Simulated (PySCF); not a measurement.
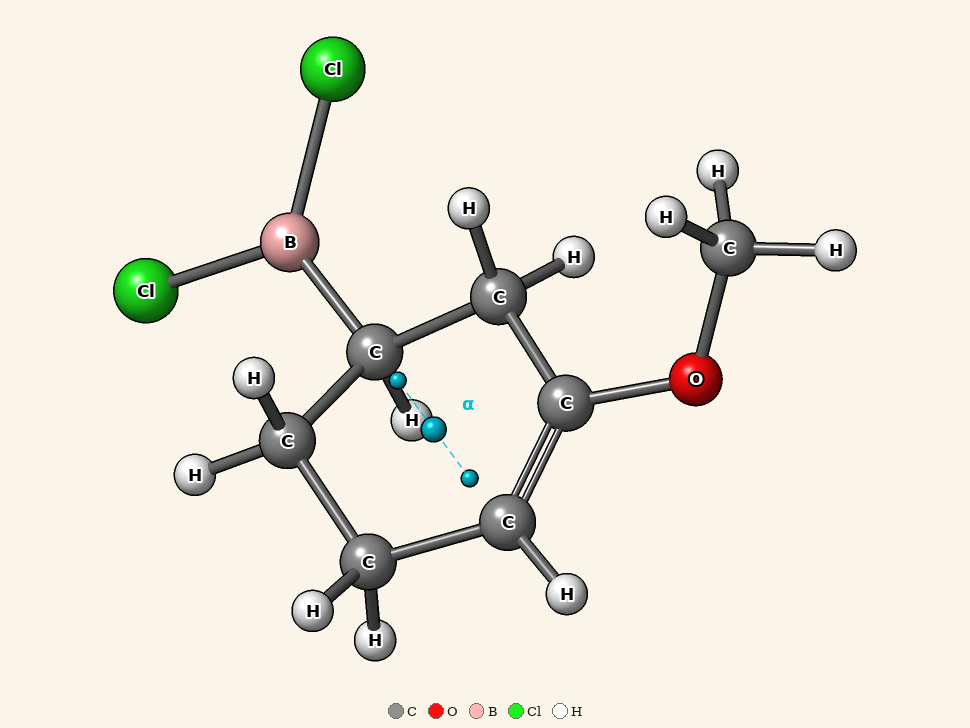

The small points mark where nucleus-independent chemical shifts (NICS) were computed: at the centre of each lettered ring and 1 Å above and below it. The computed structure is the end point of a PBE0-D3(BJ)/def2-SVP optimisation. No frequency run is at hand to confirm it as a minimum. Properties computed with GIAO PBE0/pcSseg-1 NMR shielding, non-relativistic, IEF-PCM chloroform (PySCF 2.14.0).

Give NICS(0), NICS(1) and the out-of-plane component NICS(1)zz for each ring (means of the two sides).

```tsv
ring	members	NICS(0)	NICS(1)	NICS(1)zz
α	C6	−2.6	−2.6	2.2
```

Values in ppm.

**What do the values say about the ring currents?**

Ring α: weak, as in a non-aromatic ring. NICS is one index among several.

Time and hardware: the PBE0/pcSseg-1 NMR shielding run behind this (22 atoms in its input) needed 64 s of wall time on one thread (processor not recorded).
